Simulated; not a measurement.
## InTe2 (built on the sites of a database entry of BiO2): following an unstable mode

Which phase does InTe2 (built on the sites of a database entry of BiO2) fall into along its unstable mode, and how much energy does it gain?

Calculated with an electronic-structure code; DFT PBE+D3(BJ), scalar-relativistic, plane waves, PAW.

The structure was built from a prototype and need not be the compound's stable phase.

## Step 1: The structure

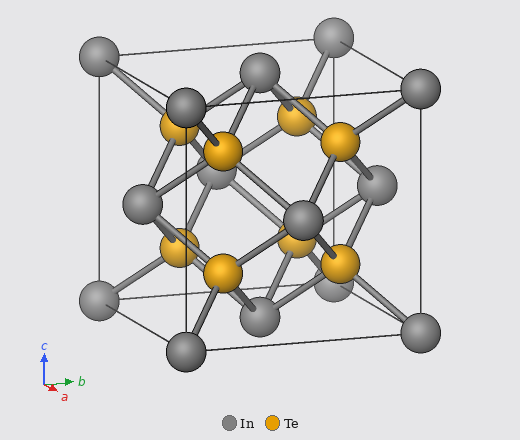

Start, viewed from a free direction; indium grey, tellurium orange. This picture shows the conventional cell, with its axes. Some periodic images of atoms are drawn too.

## Step 2: The dispersion

The cell comes from relaxations at this level that are not shown. Stability and thermal properties need the whole zone. Linear response on a 4×4×4 q mesh gives force constants as far as a supercell of that size would.

File input.yaml:

```yaml
crystal:
  lattice:
    - [0.0, 3.6246535423, 3.6246535423]
    - [3.6246535423, 0.0, 3.6246535423]
    - [3.6246535423, 3.6246535423, 0.0]
  atoms:
    - { symbol: In, position: [0.0, 0.0, 0.0] }
    - { symbol: Te, position: [0.75, 0.75, 0.75] }
    - { symbol: Te, position: [0.25, 0.25, 0.25] }
kpoints:
  mp_grid: { grid: [12, 12, 12] }
hamiltonian:
  xc: pbe
  dispersion: d3bj
scf:
  occupations: { method: methfessel_paxton, width: 0.2 }
output:
  eigenvalues: true
phonons:
  method: dfpt
  qmesh: [4, 4, 4]
  temperatures: { t_max: 1000, t_step: 50 }
  qpath:
    path:
      - [[0.0, 0.0, 0.0], [0.5, 0.0, 0.5], [0.625, 0.25, 0.625]]
      - [[0.375, 0.375, 0.75], [0.0, 0.0, 0.0], [0.5, 0.5, 0.5], [0.5, 0.25, 0.75], [0.5, 0.0, 0.5]]
    npoints: 10
```

Command:

```bash
dft run input.yaml --threads 8 --pin off --max-ram 14336MiB --backend cpu --events-out ev --progress --plain --runs-dir out
```

Numbers of over 12 decimals in the logs are rounded to 6 here.

The program printed:

```text
Engine: dft, x86_64-unknown-linux-gnu
Pseudopotentials: kind: paw
Pseudopotential: In, paw, valence charge 13, recommended cutoff 420 eV (normal), In.paw
Pseudopotential: Te, paw, valence charge 16, recommended cutoff 420 eV (normal), Te.paw
Functional definition: PBE
  parameter kappa = 0.804
  parameter beta = 0.066725
  exchange = pbe_x(kappa = kappa, mu = beta*pi^2/3)
  correlation = pbe_c(beta = beta)
Crystal: 3 atoms, lattice volume = 95.242 Å³
Basis set: ecut = 420 eV, 1837 PW (Γ), exchange–correlation on 72×72×72 points (8 copies of the dense FFT grid, shifted against one another)
Bands: 27, of which v1, the nominal top of the filled ones, is band 23 counted from 1 (22 counted from 0)
Symmetry: 48 space group operations
k-points: 72 of 1728
Non-local potential: In, projectors of the file, l = 0: 2, l = 1: 2, l = 2: 2, l = 3: 2
Non-local potential: Te, projectors of the file, l = 0: 2, l = 1: 2, l = 2: 2, l = 3: 2
PAW form: soft (Blöchl's): semilocal exchange-correlation on the pseudo side does not see the compensation charge
PAW one-centre angular grid: In, 590 points (default); XC on 64 Gauss nodes
PAW one-centre angular grid: Te, 590 points (default); XC on 64 Gauss nodes
Initial density: superposition of atomic densities (neutral atoms: chi_scale 0, normalization atom), corrected by the library's trained network
Initial wavefunctions: pseudopotential atomic-orbital guess
Functional: x = pbe(κ = 0.804, μ = 0.219515), c = pbe(β = 0.066725)
SCF iter   1: F=—  HF=-19558.434355 eV  |F-HF|=—  |Δ(HF+E_count)|=         —  Δρ=2.27e-3  dr2=1.13e-2  ethr=1.77e-3  ⟨swp⟩=5.9  Hψ=8157  notcnv=0
preconditioner: auto → LDOS  [metal: Δε(μ)=0.024 eV  Ē_g=11.744 eV  σ=0.200 eV  W_gap=0.10  n_scr=14 (ndim 8)  ℏωp=19.0 eV  f_vac=0.062  D(μ)=3.04/eV (n_scr^D=14)  β→1.0]
SCF iter   2: F=—  HF=-19558.431156 eV  |F-HF|=—  |Δ(HF+E_count)|=   3.20e-3  S|Δr|=    0.00e0  Δρ=9.84e-4  dr2=1.37e-3  ethr=2.51e-5  ⟨swp⟩=2.0  Hψ=3451  notcnv=0
SCF iter   3: F=—  HF=-19558.431129 eV  |F-HF|=—  |Δ(HF+E_count)|=   2.63e-5  S|Δr|=    0.00e0  Δρ=9.56e-4  dr2=5.99e-4  ethr=3.05e-6  ⟨swp⟩=2.0  Hψ=3576  notcnv=0
SCF iter   4: F=—  HF=-19558.430833 eV  |F-HF|=—  |Δ(HF+E_count)|=   2.96e-4  S|Δr|=    0.00e0  Δρ=9.43e-5  dr2=9.45e-6  ethr=1.33e-6  ⟨swp⟩=3.0  Hψ=3802  notcnv=0
SCF iter   5: F=—  HF=-19558.430833 eV  |F-HF|=—  |Δ(HF+E_count)|=   1.59e-7  S|Δr|=    0.00e0  Δρ=2.94e-5  dr2=1.15e-6  ethr=2.10e-8  ⟨swp⟩=2.0  Hψ=3600  notcnv=0
SCF iter   6: F=—  HF=-19558.430834 eV  |F-HF|=—  |Δ(HF+E_count)|=   5.18e-7  S|Δr|=    0.00e0  Δρ=1.01e-5  dr2=1.03e-7  ethr=2.54e-9  ⟨swp⟩=2.1  Hψ=3050  notcnv=0
SCF iter   7: F=—  HF=-19558.430834 eV  |F-HF|=—  |Δ(HF+E_count)|=   4.48e-9  S|Δr|=    0.00e0  Δρ=2.84e-6  dr2=6.60e-9  ethr=2.29e-10  ⟨swp⟩=2.0  Hψ=2857  notcnv=0
SCF iter   8: F=—  HF=-19558.430834 eV  |F-HF|=—  |Δ(HF+E_count)|=   1.90e-9  S|Δr|=    0.00e0  Δρ=5.87e-7  dr2=2.95e-10  ethr=1.47e-11  ⟨swp⟩=2.0  Hψ=2822  notcnv=0
SCF iter   9: F=-19558.430834 eV  HF=-19558.430834 eV  |F-HF|=3.64e-12  |Δ(HF+E_count)|=  9.82e-11  S|Δr|=    0.00e0  Δρ=3.37e-8  dr2=9.62e-13  ethr=1.00e-12  ⟨swp⟩=5.2  Hψ=10462  notcnv=0
SCF 1 converged in 9 iterations: F = -19558.430834 eV  dr2 = 9.62e-13
  greatest PAW one-centre occupation: 0.998 electrons in one spin orbital (limit 2), on the Te atom at site 2 (counted from 0), in its partial waves of l = 2
phonons: the bands overlap, so this run is a metal and interpolates without the dipole-dipole term. If the crystal is really an insulator or semiconductor, its LO-TO splitting is missing
NSCF: frozen V_eff on 72 k-points
NSCF: frozen V_eff on 163 k-points
DFPT response loops at q = (0, 0, 0) (fractional): preconditioner auto → Kerker (q_TF=auto, 2.408 Å⁻¹) (partly filled bands, converged f_vac=0.066); β = 1.00, the filter's whole step (`scf.mixing.beta` (0.50) is not read by the response loops under this deck's `scf.mixing.preconditioner`; to damp them name `kerker` or `kerker_dos`, under which they read `scf.mixing.beta`, and type it under 1.00, their step now; both keys bind the ground state too); Broyden in place of MSR1
NSCF: frozen V_eff on 1872 k-points
DFPT response loops at q = (0, 0, 0.25) (fractional): mixed as the last ones told, above
NSCF: frozen V_eff on 952 k-points
DFPT response loops at q = (0, 0, -0.5) (fractional): mixed as the last ones told, above
NSCF: frozen V_eff on 1020 k-points
DFPT response loops at q = (0, 0.25, 0.25) (fractional): mixed as the last ones told, above
NSCF: frozen V_eff on 3456 k-points
DFPT response loops at q = (0, 0.25, -0.5) (fractional): mixed as the last ones told, above
NSCF: frozen V_eff on 1872 k-points
DFPT response loops at q = (0, 0.25, -0.25) (fractional): mixed as the last ones told, above
NSCF: frozen V_eff on 560 k-points
DFPT response loops at q = (0, -0.5, -0.5) (fractional): mixed as the last ones told, above
NSCF: frozen V_eff on 1020 k-points
DFPT response loops at q = (0.25, -0.5, -0.25) (fractional): mixed as the last ones told, above
SCF converged after 9 iterations
Stability not checked: this state was not tested for a lower state beside it, because cold or Methfessel-Paxton smearing, or corrected tetrahedra, fill the levels in a way that the test cannot read (fill_not_monotonic; see scf.lower_state_search)
Free energy (F): -19558.430834 eV
Harris-Foulkes:  -19558.430834 eV  (|F-HF|=3.64e-12)
Internal energy: -19558.429184 eV  (E = F + TS)
E sigma→0 (E₀):  -19558.430421 eV
Entropy (-TS):   -0.001650 eV (-0.550 meV/atom)
Fermi energy:    8.902955 eV
--- Per-component energies (eV) ---
  E_band       = -560.545474
  E_kinetic    = 602.823089
  E_local      = -3752.254984  (includes V_loc(G=0)·N_el)
  E_nonlocal   = -253.436381
  E_hartree    = 2105.277052
  E_xc         = -463.464231
  E_vxc        = -306.868355  (∫ρ·V_xc dr)
  E_paw        = -13478.439271  (= ΣΔE_a)
  E_vpaw       = -1061.362545  (= ΣTr[D̂ρ^β])
  E_aug_tail   = -0.000357  (compensation charges beyond the density's cutoff)
  E_ewald      = -4317.769032
  E_disp       = -1.165070  (pairwise vdW)
  E_smearing   = -0.001650  (= −TS)
  E_closure    = 0.000000  (closes the sum)
  Σ components = -19558.430834   (vs F -19558.430834, Δ=0.00e0)
--- Band table (eV; the first three rows and the last of 72) ---
  k-point 0: bands = [... 19 lower, 6.1193, 6.7689, 7.8458, 7.8458, 7.8458, 10.8389, 10.8389, 10.8389]
  k-point 1: bands = [... 19 lower, 6.1009, 6.4431, 7.7893, 7.7893, 8.4478, 10.8991, 10.9108, 10.9108]
  k-point 2: bands = [... 19 lower, 6.0577, 6.3695, 7.6280, 7.6280, 9.2466, 11.1505, 11.1505, 11.2609]
  k-point 71: bands = [... 19 lower, 6.4200, 6.4200, 9.0157, 9.7319, 9.7320, 11.9101, 13.7801, 13.7801]
--- Phonons (Γ-DFPT): 2 representative perturbations + reference (Σ response iterations 6) ---
  ASR residual: 2.623e-5 → 0.000e0 eV/Å²; symmetrization residual: 4.963e-5 eV/Å²
  pairwise dispersion correction: d3bj (s6 = 1.0, s8 = 0.7875, a1 = 0.4289, a2_bohr = 4.4407), with the weights of each atom's references fixed at the reference crystal's, and the forces and stress that the weights' published response gives there kept as a pressure on the atom's counted neighbours (hamiltonian.dispersion)
  ASR residual per site (eV/Å²): 2.62e-5 2.17e-5 2.17e-5
  Γ frequencies (cm⁻¹): 0.00 0.00 0.00 38.93 38.93 38.93 88.92 88.92 88.92
--- Phonons (arbitrary-q DFPT): 8 irreducible q on the 4×4×4 mesh ---
  q = [0.0000, 0.0000, 0.0000] (star 1, of the zone-centre solve; hermiticity 4.31e-5, symmetrization 8.89e-12): -0.00 -0.00 -0.00 38.93 38.93 38.93 88.92 88.92 88.92
  q = [0.0000, 0.0000, 0.2500] (star 8, 2 solved perturbations on 936 of 1728 k-point pairs; hermiticity 2.22e-5, symmetrization 1.31e-11): -38.20 -38.20 -28.92 31.03 49.92 49.92 84.12 87.66 87.66
  q = [0.0000, 0.0000, -0.5000] (star 4, 2 solved perturbations on 476 of 1728 k-point pairs; hermiticity 1.77e-5, symmetrization 5.73e-7): -64.45 -41.62 -41.62 -36.38 41.99 41.99 88.05 88.05 89.48
  q = [0.0000, 0.2500, 0.2500] (star 6, 4 solved perturbations in 1608 linear systems a pass and spin channel, the states on 510 of 1728 k-point pairs; hermiticity 2.50e-5, symmetrization 6.90e-13): -68.61 -26.62 -26.62 14.57 47.78 47.78 77.91 97.75 97.75
  q = [0.0000, 0.2500, -0.5000] (star 24, 4 solved perturbations in 5328 linear systems a pass and spin channel, the states on 1728 of 1728 k-point pairs; hermiticity 2.17e-5, symmetrization 4.87e-9): -82.98 -56.32 -48.67 -18.34 -14.84 44.32 85.12 95.90 98.29
  q = [0.0000, 0.2500, -0.2500] (star 12, 4 solved perturbations in 2892 linear systems a pass and spin channel, the states on 936 of 1728 k-point pairs; hermiticity 3.48e-5, symmetrization 1.34e-12): -53.50 -48.12 -44.55 -37.92 20.68 40.21 86.17 89.74 94.32
  q = [0.0000, -0.5000, -0.5000] (star 3, 4 solved perturbations in 886 linear systems a pass and spin channel, the states on 280 of 1728 k-point pairs; hermiticity 3.26e-5, symmetrization 6.63e-8): -89.16 -62.03 -62.03 -31.27 -31.27 60.45 75.27 103.12 103.12
  q = [0.2500, -0.5000, -0.2500] (star 6, 4 solved perturbations in 1544 linear systems a pass and spin channel, the states on 510 of 1728 k-point pairs; hermiticity 1.17e-5, symmetrization 7.69e-7): -81.69 -70.03 -51.81 -51.81 -32.65 57.85 85.84 85.84 103.24
  sum rule: each row above includes the acoustic sum rule's correction from the zone centre's row sums; it moved no ω² by more than (0.25 cm⁻¹)²
  mesh force constants: q→R imaginary residual 8.84e-18; ASR residual 2.623e-5 → 0.000e0 eV/Å²; symmetrization residual 1.776e-15 eV/Å²
  interpolated dispersion: 62 rows × 9 modes
  density of states and harmonic sums: on the 16×16×16 q-mesh, interpolated from the force constants of a 4×4×4 supercell (no non-analytic term)
  largest difference from the sums on the solved wave vectors: F 2.76e-2 eV, S 3.41e-5 and C_V 6.48e-6 eV/K
  zero-point energy: 0.021324 eV/cell   skipped modes (ω ≤ 0): 592, of them read as no rigid motion or as one in doubt: 589 (4.205e0 modes/cell left out, lowest -89.68 cm⁻¹)   left out of the sums: 4.67e-1 of the cell's modes: C_V's classical limit lies that fraction below 3 k_B per atom; for a crystal, a wire or a layer, F and S can be off by more, and a phonons.interpolated_qmesh denser along its periods is the remedy for the sampling
```

It took 6.9 min on 8 threads of Intel Xeon Platinum 8488C (Sapphire Rapids), shared host; peak memory 8.1 GiB.

Numbers from this step:

```
volume per atom                                         : 31.75 Å³
gap on the k-mesh                                       : 0 eV
sum-rule residual before enforcement                    : 2.62e-5 eV/Å²
lowest frequency on the path                            : -89.70 cm⁻¹
point group                                             : m-3m
highest frequency on the path or at a solved wavevector : 103.2 cm⁻¹
highest optical mode at the zone centre (no LO-TO term) : 88.92 cm⁻¹
lowest optical zone-centre mode                         : 38.93 cm⁻¹
lowest mode on the q mesh (acoustic modes at Γ apart)   : -89.16 cm⁻¹
```

Frequencies (cm⁻¹) solved at each irreducible wavevector; negative means imaginary. Frequencies by wavevector, by row:

```
q in reciprocal lattice units  star  mode 1  mode 2  mode 3  mode 4  mode 5  mode 6  mode 7  mode 8  mode 9
                        0 0 0     1       0       0       0    38.9    38.9    38.9    88.9    88.9    88.9
                     0 0 0.25     8   -38.2   -38.2   -28.9      31    49.9    49.9    84.1    87.7    87.7
                     0 0 -0.5     4   -64.5   -41.6   -41.6   -36.4      42      42      88      88    89.5
                  0 0.25 0.25     6   -68.6   -26.6   -26.6    14.6    47.8    47.8    77.9    97.8    97.8
                  0 0.25 -0.5    24     -83   -56.3   -48.7   -18.3   -14.8    44.3    85.1    95.9    98.3
                 0 0.25 -0.25    12   -53.5   -48.1   -44.5   -37.9    20.7    40.2    86.2    89.7    94.3
                  0 -0.5 -0.5     3   -89.2     -62     -62   -31.3   -31.3    60.5    75.3   103.1   103.1
              0.25 -0.5 -0.25     6   -81.7     -70   -51.8   -51.8   -32.6    57.9    85.8    85.8   103.2
```

Interpolated from a 4×4×4 q mesh. Phonon branches along the path, in cm⁻¹:

```csv
point,branch 1,branch 2,branch 3,branch 4,branch 5,branch 6,branch 7,branch 8,branch 9
Γ,0,0,0,39,39,39,89,89,89
X,-89,-62,-62,-31,-31,60,75,103,103
U,-85,-63,-57,-38,-34,55,82,98,99
jump to K,-85,-63,-57,-38,-34,55,82,98,99
Γ,0,0,0,39,39,39,89,89,89
L,-64,-42,-42,-36,42,42,88,88,90
W,-82,-70,-52,-52,-33,58,86,86,103
X,-89,-62,-62,-31,-31,60,75,103,103
```

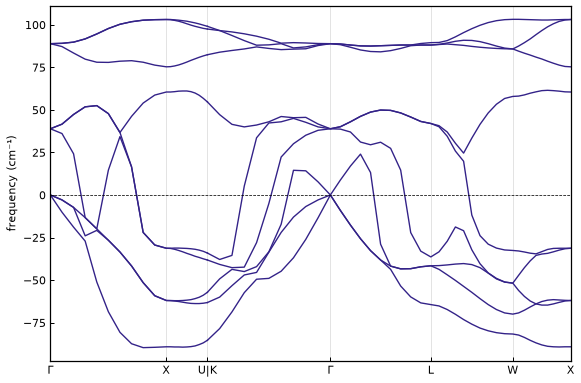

Phonon branches along the path.

Symmetry leaves 8 wavevectors to solve. The lowest mode among them, the acoustic zeros apart, lies at q = (0, -0.5, -0.5) and is imaginary, 89.2i cm⁻¹, so the energy falls along it.

## Step 3: The mode frozen in, largest atomic shift 0 Å

The mode followed lies at q = (0, 0.25, -0.5) with frequency 83.0i cm⁻¹, one of the unstable modes though not the softest. At small amplitude the distorted cell has space group no. 12 by a symmetry search on the positions. The undistorted cell that holds it gives the zero of energy on the same k mesh.

System of this step: InTe2 (built on the sites of a database entry of BiO2). It takes space group Fm-3m (No. 225, cubic). The conventional cell has a = 7.249 Å, b = 7.249 Å, c = 7.249 Å, α = 90.00°, β = 90.00°, γ = 90.00°. Nearest to In lie 8 Te at 3.14 Å. Nearest to Te lie 4 In at 3.14 Å. Farther neighbours and most contacts between anions are not listed.

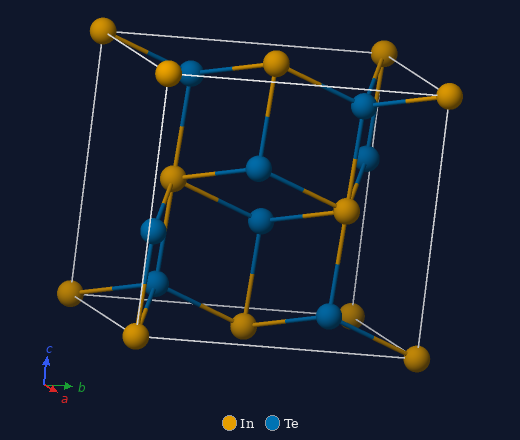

The cell of this step (indium orange, tellurium blue). Bonds to atoms that aren't drawn are left out. Some periodic images of atoms are drawn too.

File input.yaml:

```yaml
crystal:
  lattice:
    - [0.0, -3.6246535423, -3.6246535423]
    - [7.2493070846, 3.6246535423, -3.6246535423]
    - [3.6246535423, -7.2493070846, 3.6246535423]
  atoms:
    - { symbol: In, position: [0.75, 0.75, 0.5] }
    - { symbol: In, position: [0.5, 0.5, 0.0] }
    - { symbol: In, position: [0.25, 0.25, 0.5] }
    - { symbol: In, position: [0.0, 0.0, 0.0] }
    - { symbol: Te, position: [0.0625, 0.3125, 0.875] }
    - { symbol: Te, position: [0.8125, 0.0625, 0.375] }
    - { symbol: Te, position: [0.5625, 0.8125, 0.875] }
    - { symbol: Te, position: [0.3125, 0.5625, 0.375] }
    - { symbol: Te, position: [0.1875, 0.9375, 0.625] }
    - { symbol: Te, position: [0.9375, 0.6875, 0.125] }
    - { symbol: Te, position: [0.6875, 0.4375, 0.625] }
    - { symbol: Te, position: [0.4375, 0.1875, 0.125] }
kpoints:
  mp_grid: { grid: [8, 4, 8] }
hamiltonian:
  xc: pbe
  dispersion: d3bj
scf:
  occupations: { method: methfessel_paxton, width: 0.2 }
output:
  forces: true
  stress: true
  eigenvalues: true
```

The program printed:

```text
[...]
Crystal: 12 atoms, lattice volume = 380.969 Å³
Basis set: ecut = 420 eV, 7411 PW (Γ), exchange–correlation on 72×120×120 points (8 copies of the dense FFT grid, shifted against one another)
Bands: 108, of which v1, the nominal top of the filled ones, is band 90 counted from 1 (89 counted from 0)
Symmetry: 16 space group operations
[...]
k-points: 78 of 256
[...]
k-point 0: bands = [... 86 lower, 7.8460, 7.8462, 7.8470, 8.3963, 8.3963, 8.9038, 8.9038, 9.1941, ... 14 higher]
  k-point 1: bands = [... 86 lower, 7.8149, 7.9480, 8.1957, 8.2362, 8.3596, 8.8083, 8.8094, 9.3837, ... 14 higher]
  k-point 2: bands = [... 86 lower, 7.7207, 7.7213, 7.7891, 8.2296, 8.8753, 8.9432, 9.1497, 9.7487, ... 14 higher]
  k-point 77: bands = [... 86 lower, 8.2297, 8.2297, 8.9422, 8.9422, 9.1499, 9.1499, 9.7494, 9.7494, ... 14 higher]
[key lines of the parts left out:]
SCF converged after 8 iterations
Free energy (F): -78233.731816 eV
Fermi energy:    8.911473 eV
P = ⅓ Tr σ = -0.0057 GPa (-0.057 kbar)
```

Elapsed: 21 s, on 8 threads; peak memory 3.2 GiB.

This step gave:

* pressure: -0.005684 GPa
* energy from the undistorted cell: 0 meV/atom

The run ends at a pressure of -0.01 GPa, with forces up to 0.0038 eV/Å.

## Step 4: The mode frozen in, largest atomic shift 0.6 Å

The atoms are moved along the unstable eigenvector, the largest shift by 0.6 Å, with the cell fixed.

File input.yaml:

```yaml
crystal:
  lattice:
    - [0.0, -3.6246535423, -3.6246535423]
    - [7.2493070846, 3.6246535423, -3.6246535423]
    - [3.6246535423, -7.2493070846, 3.6246535423]
  atoms:
    - { symbol: In, position: [0.7468140883, 0.7337831105, 0.5063718234] }
    - { symbol: In, position: [0.5031859117, 0.5162168895, -0.0063718234] }
    - { symbol: In, position: [0.2531859117, 0.2662168895, 0.4936281766] }
    - { symbol: In, position: [-0.0031859117, -0.0162168895, 0.0063718234] }
    - { symbol: Te, position: [0.0555289151, 0.2650740956, 0.8889421699] }
    - { symbol: Te, position: [0.8331879795, 0.000421449, 0.3336240411] }
    - { symbol: Te, position: [0.5694710849, 0.8599259044, 0.8610578301] }
    - { symbol: Te, position: [0.2918120205, 0.624578551, 0.4163759589] }
    - { symbol: Te, position: [0.1944710849, 0.9849259044, 0.6110578301] }
    - { symbol: Te, position: [0.9581879795, 0.625421449, 0.0836240411] }
    - { symbol: Te, position: [0.6805289151, 0.3900740956, 0.6389421699] }
    - { symbol: Te, position: [0.4168120205, 0.249578551, 0.1663759589] }
kpoints:
  mp_grid: { grid: [8, 4, 8] }
hamiltonian:
  xc: pbe
  dispersion: d3bj
scf:
  occupations: { method: methfessel_paxton, width: 0.2 }
output:
  forces: true
  stress: true
  eigenvalues: true
```

The program printed:

```text
[...]
Crystal: 12 atoms, lattice volume = 380.969 Å³
Basis set: ecut = 420 eV, 7411 PW (Γ), exchange–correlation on 72×120×120 points (8 copies of the dense FFT grid, shifted against one another)
Bands: 108, of which v1, the nominal top of the filled ones, is band 90 counted from 1 (89 counted from 0)
Symmetry: 4 space group operations
[...]
k-points: 78 of 256
[...]
k-point 0: bands = [... 86 lower, 7.7352, 8.2699, 8.3585, 8.5051, 8.6380, 8.7263, 8.8305, 9.1956, ... 14 higher]
  k-point 1: bands = [... 86 lower, 7.7048, 8.1528, 8.3001, 8.3193, 8.5954, 8.8342, 8.8392, 9.2915, ... 14 higher]
  k-point 2: bands = [... 86 lower, 7.6468, 7.9778, 8.0182, 8.2050, 8.5544, 8.9175, 9.0518, 9.3452, ... 14 higher]
  k-point 77: bands = [... 86 lower, 8.1355, 8.3512, 8.6424, 8.8260, 8.8846, 9.8091, 9.8976, 10.3282, ... 14 higher]
[key lines of the parts left out:]
SCF converged after 8 iterations
Free energy (F): -78234.827535 eV
Fermi energy:    8.661047 eV
P = ⅓ Tr σ = 1.4952 GPa (14.952 kbar)
```

Run time: 17 s. Hardware: 8 threads; peak memory 3.2 GiB.

This step gave:

```yaml
pressure: 1.495 GPa
energy_from_the_undistorted_cell: -91.25 meV/atom
```

The energy, extrapolated to zero smearing, is -91.25 meV/atom against the undistorted cell.

The run ends at a pressure of 1.50 GPa, with forces up to 0.52 eV/Å.

[end of part 1 of 2]

[Logs are printed without paths, hosts, clocks, repeated set-up lines and the standing remarks that a program may print on its own settings, such as how far it seeks lower states.]

[Hosts, paths, dates, database ids (printed as entryN), source tags and the programs' standing remarks are cut or masked in the printed files.]
